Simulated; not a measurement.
# Run report: C₃H₇Br, geometry relaxation

C₃H₇Br, SMILES CC(C)Br, computed with HF/6-31G*, RHF.

The geometry comes from this level: PBE0-D4/def2-TZVP. Figures and captions count atoms from 1; the log counts them from 0 in places.

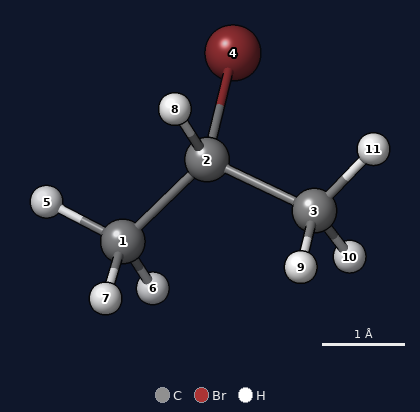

Fig. 1: The input geometry (ball-and-stick view, seen at a tilt; atoms are numbered from 1 in the order of the input). Bond lengths as drawn: Br–C 1.97 Å, C–C 1.51 Å and C–H 1.09 Å.

Input
```yaml
crystal:
  periodic: [false, false, false]
  atoms:
    - {symbol: C, position_ang: [-0.467880, 0.968440, -0.720130]}
    - {symbol: C, position_ang: [0.001430, -0.419450, -0.358960]}
    - {symbol: C, position_ang: [0.637500, -0.505550, 1.006670]}
    - {symbol: Br, position_ang: [-1.526120, -1.660140, -0.440150]}
    - {symbol: H, position_ang: [-0.926490, 0.992780, -1.708770]}
    - {symbol: H, position_ang: [-1.195250, 1.334270, 0.007460]}
    - {symbol: H, position_ang: [0.388680, 1.650380, -0.719880]}
    - {symbol: H, position_ang: [0.674760, -0.809050, -1.122540]}
    - {symbol: H, position_ang: [1.514080, 0.149720, 1.038330]}
    - {symbol: H, position_ang: [-0.059800, -0.179980, 1.781310]}
    - {symbol: H, position_ang: [0.959110, -1.521410, 1.236650]}
basis:
  gaussian: {orbitals: "6-31G*"}
hamiltonian: {xc: hf}
relax: {f_tol: 0.002}
output: {orbitals: {seedname: orbitals}}
```

Launched with:
```bash
dft run job.yaml --threads 1 --pin off --max-ram 3480MiB --events-out events.jsonl --progress --plain --runs-dir runs
```

The program's output
```
The last accepted step is kept in runs//last_step.txt (removed where the run ends without a failure and the disk answers)
Functional definition: HF
  name "HF"
  exchange = exact_x
  correlation = 0
1082 factors; integrals over basis functions are off by at most 3.6e-4 eV
mean field evaluation 1: about -73191.1500 eV, gradient 2.4e1 eV
mean field evaluation 2: about -73191.2094 eV, gradient 2.4e1 eV
mean field evaluation 4: about -73192.9458 eV, gradient 2.5e0 eV
mean field evaluation 8: about -73192.9656 eV, gradient 1.4e-1 eV
mean field -73192.96572709 eV, -2689.7918784966 hartree, gradient 1.8e-5 eV, S^2 0.000000; 0 other end points of the search recorded, 0 dependent functions left out
the calculation of the forces begins
reference -73192.96572709 eV, -2689.7918784966 hartree; 30, 30 occupied and 64, 64 virtual orbitals, 1082 factors
relax step   1: F+E_penalty+E_count = -73192.96572709 eV  Δ(F+E_penalty+E_count) = +0.000e0 eV  max|allowed force component| = 5.702e-1 eV/Å  Δτ_max = 0.0000 Å  (32 SCF iters, accepted)
these checks for a lower state are left out or cut short: starts, cluster_reference, orbital_swaps, neighbouring_geometries, increment
1082 factors; integrals over basis functions are off by at most 3.5e-4 eV
mean field evaluation 16: about -73192.9798 eV, gradient 9.0e-5 eV
mean field -73192.97980678 eV, -2689.7923959155 hartree, gradient 1.9e-5 eV, S^2 0.000000; 0 other end points of the search recorded, 0 dependent functions left out
the calculation of the forces begins
reference -73192.97980678 eV, -2689.7923959155 hartree; 30, 30 occupied and 64, 64 virtual orbitals, 1082 factors
relax step   2: F+E_penalty+E_count = -73192.97980678 eV  Δ(F+E_penalty+E_count) = -1.408e-2 eV  max|allowed force component| = 2.137e-1 eV/Å  Δτ_max = 0.0235 Å  (31 SCF iters, accepted)
these checks for a lower state are left out or cut short: starts, cluster_reference, orbital_swaps, neighbouring_geometries, increment
1082 factors; integrals over basis functions are off by at most 3.5e-4 eV
mean field -73192.98117369 eV, -2689.7924461488 hartree, gradient 1.3e-5 eV, S^2 0.000000; 0 other end points of the search recorded, 0 dependent functions left out
the calculation of the forces begins
reference -73192.98117369 eV, -2689.7924461488 hartree; 30, 30 occupied and 64, 64 virtual orbitals, 1082 factors
relax step   3: F+E_penalty+E_count = -73192.98117369 eV  Δ(F+E_penalty+E_count) = -1.367e-3 eV  max|allowed force component| = 3.514e-2 eV/Å  Δτ_max = 0.0094 Å  (25 SCF iters, accepted)
these checks for a lower state are left out or cut short: starts, cluster_reference, orbital_swaps, neighbouring_geometries, increment
1082 factors; integrals over basis functions are off by at most 3.5e-4 eV
mean field -73192.98136145 eV, -2689.7924530485 hartree, gradient 1.8e-5 eV, S^2 0.000000; 0 other end points of the search recorded, 0 dependent functions left out
the calculation of the forces begins
reference -73192.98136145 eV, -2689.7924530485 hartree; 30, 30 occupied and 64, 64 virtual orbitals, 1082 factors
relax step   4: F+E_penalty+E_count = -73192.98136145 eV  Δ(F+E_penalty+E_count) = -1.878e-4 eV  max|allowed force component| = 7.304e-3 eV/Å  Δτ_max = 0.0030 Å  (24 SCF iters, accepted)
these checks for a lower state are left out or cut short: starts, cluster_reference, orbital_swaps, neighbouring_geometries, increment
1082 factors; integrals over basis functions are off by at most 3.5e-4 eV
mean field evaluation 32: about -73192.9193 eV, gradient 2.5e-1 eV
mean field -73192.98136887 eV, -2689.7924533214 hartree, gradient 6.4e-5 eV, S^2 0.000000; 0 other end points of the search recorded, 0 dependent functions left out
the calculation of the forces begins
reference -73192.98136887 eV, -2689.7924533214 hartree; 30, 30 occupied and 64, 64 virtual orbitals, 1082 factors
relax step   5: F+E_penalty+E_count = -73192.98136887 eV  Δ(F+E_penalty+E_count) = -7.428e-6 eV  max|allowed force component| = 3.519e-3 eV/Å  Δτ_max = 0.0012 Å  (22 SCF iters, accepted)
these checks for a lower state are left out or cut short: starts, cluster_reference, orbital_swaps, neighbouring_geometries, increment
1082 factors; integrals over basis functions are off by at most 3.5e-4 eV
mean field -73192.98137249 eV, -2689.7924534543 hartree, gradient 4.2e-5 eV, S^2 0.000000; 0 other end points of the search recorded, 0 dependent functions left out
the calculation of the forces begins
reference -73192.98137249 eV, -2689.7924534543 hartree; 30, 30 occupied and 64, 64 virtual orbitals, 1082 factors
relax step   6: F+E_penalty+E_count = -73192.98137249 eV  Δ(F+E_penalty+E_count) = -3.616e-6 eV  max|allowed force component| = 3.390e-3 eV/Å  Δτ_max = 0.0008 Å  (20 SCF iters, accepted)
these checks for a lower state are left out or cut short: starts, cluster_reference, orbital_swaps, neighbouring_geometries, increment
1082 factors; integrals over basis functions are off by at most 3.5e-4 eV
mean field -73192.98137281 eV, -2689.7924534661 hartree, gradient 2.8e-5 eV, S^2 0.000000; 0 other end points of the search recorded, 0 dependent functions left out
the calculation of the forces begins
reference -73192.98137281 eV, -2689.7924534661 hartree; 30, 30 occupied and 64, 64 virtual orbitals, 1082 factors
relax step   7: F+E_penalty+E_count = -73192.98137281 eV  Δ(F+E_penalty+E_count) = -3.201e-7 eV  max|allowed force component| = 2.890e-4 eV/Å  Δτ_max = 0.0001 Å  (19 SCF iters, accepted)
```

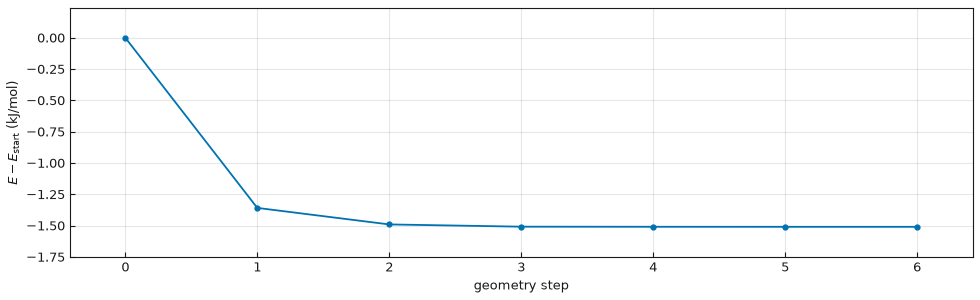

Fig. 2: Progress of the relaxation, step by step (the first geometry is step 0 here and step 1 in the log).

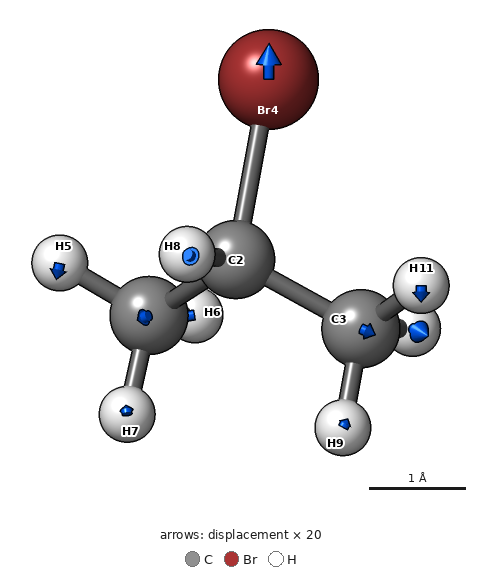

Fig. 3: The starting structure with the displacements as blue arrows, magnified 20 times (ball-and-stick view, seen at a tilt). The two geometries are laid on each other by the best rigid fit. Br4 moves most after the best rigid fit: 0.020 Å. By element the largest moves are Br 0.020 Å, H 0.015 Å, C 0.009 Å. Among the contacts that change: C2–Br4 1.970 → 1.985 Å, C1–C2 1.509 → 1.520 Å, C1–H7 1.095 → 1.087 Å, C1–H5 1.090 → 1.082 Å. After 6 geometry steps the energy has fallen by 1.51 kJ/mol. The largest force component goes from 0.57 to 0.00029 eV/Å. (Atoms are counted from 1 in the order of the input.)

```
1082 factors; integrals over basis functions are off by at most 3.5e-4 eV
mean field -73192.98137281 eV, -2689.7924534661 hartree, gradient 2.8e-5 eV, S^2 0.000000; 1 other end points of the search recorded, 0 dependent functions left out
the calculation of the forces begins
reference -73192.98137281 eV, -2689.7924534661 hartree; 30, 30 occupied and 64, 64 virtual orbitals, 1082 factors
Total energy: -73192.98137281 eV, -2689.7924534661 hartree
Atom 0 at    -0.470894     0.976113    -0.723740 Å, force     0.000231    -0.000087    -0.000112 eV/Å
Atom 1 at    -0.000381    -0.422545    -0.360437 Å, force    -0.000034     0.000289     0.000246 eV/Å
Atom 2 at     0.641748    -0.507515     1.014361 Å, force     0.000116    -0.000034    -0.000225 eV/Å
Atom 3 at    -1.537486    -1.675204    -0.445734 Å, force     0.000064    -0.000024    -0.000023 eV/Å
Atom 4 at    -0.920473     0.999892    -1.708030 Å, force    -0.000039    -0.000023     0.000034 eV/Å
Atom 5 at    -1.194784     1.342517    -0.005438 Å, force     0.000079    -0.000120    -0.000030 eV/Å
Atom 6 at     0.383514     1.648219    -0.721344 Å, force    -0.000101    -0.000049    -0.000008 eV/Å
Atom 7 at     0.669600    -0.803809    -1.114768 Å, force    -0.000183     0.000143     0.000243 eV/Å
Atom 8 at     1.510741     0.145143     1.039543 Å, force    -0.000085    -0.000073     0.000007 eV/Å
Atom 9 at    -0.047504    -0.187300     1.786772 Å, force     0.000006    -0.000020    -0.000143 eV/Å
Atom 10 at     0.965939    -1.515502     1.238805 Å, force    -0.000053    -0.000002     0.000010 eV/Å
Dipole moment:     0.418620     0.366769     0.045095 e Å
```

Trajectory as extended XYZ (Å, eV, eV/Å), 7 frames, from step=1 to step=7
```
11
Properties=species:S:1:pos:R:3:forces:R:3 step=1 energy=-73192.96573
C    -0.4679    0.9684   -0.7201   -0.1711   0.5702  -0.1209
C     0.0014   -0.4194   -0.3590    0.3343  -0.3380  -0.5022
C     0.6375   -0.5056    1.0067    0.2586  -0.0015   0.5498
Br   -1.5261   -1.6601   -0.4401   -0.2279  -0.1932  -0.0191
H    -0.9265    0.9928   -1.7088    0.1257   0.0107   0.2573
H    -1.1952    1.3343    0.0075    0.1904  -0.0726  -0.2108
H     0.3887    1.6504   -0.7199   -0.2193  -0.1668  -0.0105
H     0.6748   -0.8091   -1.1225   -0.2116   0.1866   0.2947
H     1.5141    0.1497    1.0383   -0.2146  -0.1739  -0.0026
H    -0.0598   -0.1800    1.7813    0.2066  -0.0941  -0.1856
H     0.9591   -1.5214    1.2367   -0.0710   0.2726  -0.0500
11
Properties=species:S:1:pos:R:3:forces:R:3 step=2 energy=-73192.97981
C    -0.4687    0.9723   -0.7219   -0.1223   0.1790  -0.0367
C    -0.0063   -0.4259   -0.3595    0.1891  -0.0325  -0.1488
C     0.6400   -0.5061    1.0101    0.0381  -0.0346   0.2137
Br   -1.5400   -1.6780   -0.4465   -0.0007   0.0043   0.0042
H    -0.9176    1.0023   -1.7081    0.0247  -0.0158   0.0498
H    -1.1945    1.3426   -0.0044    0.0443  -0.0276  -0.0418
H     0.3869    1.6458   -0.7170   -0.0356  -0.0658   0.0042
H     0.6702   -0.8029   -1.1144   -0.0950   0.0011   0.0617
H     1.5089    0.1496    1.0359   -0.0582  -0.0359  -0.0310
H    -0.0479   -0.1864    1.7868    0.0382  -0.0195  -0.0513
H     0.9690   -1.5133    1.2390   -0.0226   0.0472  -0.0241
11
Properties=species:S:1:pos:R:3:forces:R:3 step=3 energy=-73192.98117
C    -0.4721    0.9760   -0.7248    0.0232   0.0172   0.0118
C     0.0008   -0.4217   -0.3605   -0.0351  -0.0038   0.0192
C     0.6416   -0.5090    1.0149    0.0160   0.0268   0.0005
Br   -1.5355   -1.6733   -0.4454   -0.0233  -0.0255  -0.0069
H    -0.9223    1.0005   -1.7084   -0.0016  -0.0178  -0.0127
H    -1.1954    1.3445   -0.0073   -0.0053  -0.0120   0.0150
H     0.3813    1.6486   -0.7239    0.0178   0.0131   0.0013
H     0.6707   -0.8027   -1.1145    0.0122  -0.0010  -0.0087
H     1.5111    0.1421    1.0410    0.0169   0.0143  -0.0001
H    -0.0457   -0.1885    1.7886   -0.0184   0.0054  -0.0054
H     0.9654   -1.5166    1.2404   -0.0025  -0.0166  -0.0141
11
Properties=species:S:1:pos:R:3:forces:R:3 step=4 energy=-73192.98136
C    -0.4710    0.9759   -0.7237   -0.0026   0.0073  -0.0031
C    -0.0007   -0.4227   -0.3604    0.0017   0.0063   0.0043
C     0.6416   -0.5076    1.0143    0.0040  -0.0015   0.0072
Br   -1.5370   -1.6755   -0.4463   -0.0054  -0.0032   0.0007
H    -0.9207    1.0001   -1.7078   -0.0006  -0.0035  -0.0039
H    -1.1947    1.3433   -0.0058   -0.0012  -0.0040   0.0048
H     0.3833    1.6480   -0.7217    0.0044  -0.0001   0.0011
H     0.6696   -0.8035   -1.1145    0.0032  -0.0019  -0.0037
H     1.5107    0.1447    1.0395    0.0020   0.0031  -0.0027
H    -0.0469   -0.1873    1.7873   -0.0057   0.0020  -0.0021
H     0.9658   -1.5154    1.2392    0.0001  -0.0045  -0.0026
11
Properties=species:S:1:pos:R:3:forces:R:3 step=5 energy=-73192.98137
C    -0.4708    0.9760   -0.7238   -0.0001   0.0005   0.0010
C    -0.0006   -0.4228   -0.3605    0.0018   0.0017   0.0003
C     0.6418   -0.5075    1.0142   -0.0004   0.0009   0.0005
Br   -1.5376   -1.6751   -0.4456   -0.0025  -0.0018   0.0000
H    -0.9201    1.0006   -1.7082   -0.0002  -0.0035   0.0003
H    -1.1948    1.3421   -0.0055   -0.0010   0.0020   0.0008
H     0.3837    1.6480   -0.7209    0.0009   0.0008   0.0007
H     0.6692   -0.8041   -1.1148    0.0031  -0.0015  -0.0033
H     1.5104    0.1455    1.0393    0.0005   0.0013   0.0001
H    -0.0477   -0.1875    1.7865   -0.0001   0.0007   0.0022
H     0.9666   -1.5152    1.2392   -0.0021  -0.0010  -0.0027
11
Properties=species:S:1:pos:R:3:forces:R:3 step=6 energy=-73192.98137
C    -0.4709    0.9761   -0.7237   -0.0006   0.0013   0.0000
C    -0.0004   -0.4225   -0.3604   -0.0017  -0.0034  -0.0018
C     0.6417   -0.5075    1.0143    0.0003   0.0001   0.0014
Br   -1.5376   -1.6753   -0.4457    0.0012   0.0012   0.0002
H    -0.9204    0.9999   -1.7081   -0.0003  -0.0003  -0.0002
H    -1.1948    1.3425   -0.0055    0.0001   0.0000   0.0000
H     0.3835    1.6482   -0.7213    0.0004   0.0005   0.0001
H     0.6695   -0.8038   -1.1147    0.0002   0.0005   0.0003
H     1.5107    0.1452    1.0395    0.0005   0.0004   0.0002
H    -0.0475   -0.1874    1.7868    0.0000   0.0000  -0.0001
H     0.9660   -1.5155    1.2387   -0.0001  -0.0004  -0.0001
11
Properties=species:S:1:pos:R:3:forces:R:3 step=7 energy=-73192.98137
C    -0.4709    0.9761   -0.7237    0.0002  -0.0001  -0.0001
C    -0.0004   -0.4225   -0.3604    0.0000   0.0003   0.0002
C     0.6417   -0.5075    1.0144    0.0001   0.0000  -0.0002
Br   -1.5375   -1.6752   -0.4457    0.0001   0.0000   0.0000
H    -0.9205    0.9999   -1.7080    0.0000   0.0000   0.0000
H    -1.1948    1.3425   -0.0054    0.0001  -0.0001   0.0000
H     0.3835    1.6482   -0.7213   -0.0001   0.0000   0.0000
H     0.6696   -0.8038   -1.1148   -0.0002   0.0001   0.0002
H     1.5107    0.1451    1.0395   -0.0001  -0.0001   0.0000
H    -0.0475   -0.1873    1.7868    0.0000   0.0000  -0.0001
H     0.9659   -1.5155    1.2388   -0.0001   0.0000   0.0000
```

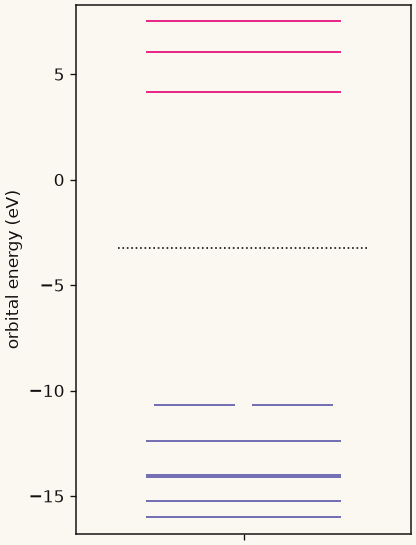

Fig. 4: Orbital energies near the frontier; the dotted line parts filled from empty levels, and levels within 0.02 eV of each other stand side by side. Highest filled −10.68 eV, lowest empty 4.17 eV, 14.85 eV apart.

Summary

| quantity | value |
| --- | --- |
| outcome | converged |
| total energy | −2689.792453 hartree |
| basis functions | 94 |
| largest force | 0.000 eV/Å |
| SCF solution under orbital rotations | stable |
| HOMO | −10.68 eV |
| LUMO | 4.17 eV |
| dipole moment | 2.68 D |
| hardware | 1 thread of Arm Neoverse V2, 24 GiB of memory available, shared host |
| wall time | 19 s |
| peak memory | 0.2 GiB |
